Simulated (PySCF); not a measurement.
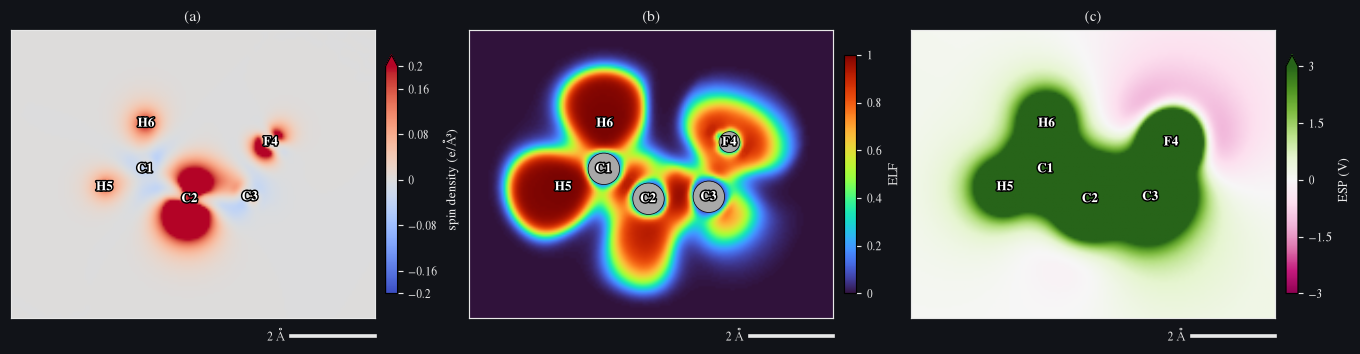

*C3H4F (SMILES C=[C]CF) (doublet). (a) spin density (α minus β); (b) ELF; (c) electrostatic potential on the plane of atoms C2, C1 and H6. Grey discs cover the atomic cores in the ELF map.*

Geometry: GFN2-xTB.

Theory: PySCF 2.14.0, density-fitted response routines, UKS B3LYP, pcH-1 on C F H, non-relativistic, mean-field spin-orbit, GIAO.

```xyz
8

C     1.3726   -0.2389    0.4765
C     0.0888   -0.3548    0.4360
C    -1.1112    0.0938   -0.2402
F    -0.8420    1.0268   -1.2513
H     1.9816   -0.7894    1.1785
H     1.9383    0.4174   -0.1878
H    -1.6227   -0.7410   -0.7337
H    -1.7965    0.5956    0.4531
```

Read the bonding off the picture.

Answer. The section cuts through C, F and H sites.
C–C (1.29 Å): the ELF peaks at about 0.90 between the atoms (a multiple bond).
C–F (1.40 Å): the ELF peaks at about 0.80 between the atoms, as expected for a polar covalent bond.
C–H (1.08 Å): the ELF climbs to about 1 towards the hydrogen, as it does in any bond to H (a covalent bond by its length).
C–C (1.45 Å): the ELF peaks at about 0.95 between the atoms (localised, covalent bonding).
The ELF also peaks beside F4, away from the bonds: non-bonding electrons, paired or unpaired.
The unpaired spin (1 electron) lies mostly on C2 (about 0.7) and C3 (about 0.1), in electrons by Hirshfeld's partition.
Outside the dense part of the molecule the potential is most negative (−1.2 V) near F4.

Cost: the PySCF run behind this (8 atoms in its input) took 9.5 s of wall time on one thread of Arm Neoverse V2, with a peak memory of 0.47 GiB. The host was shared with other jobs, which can slow a run.
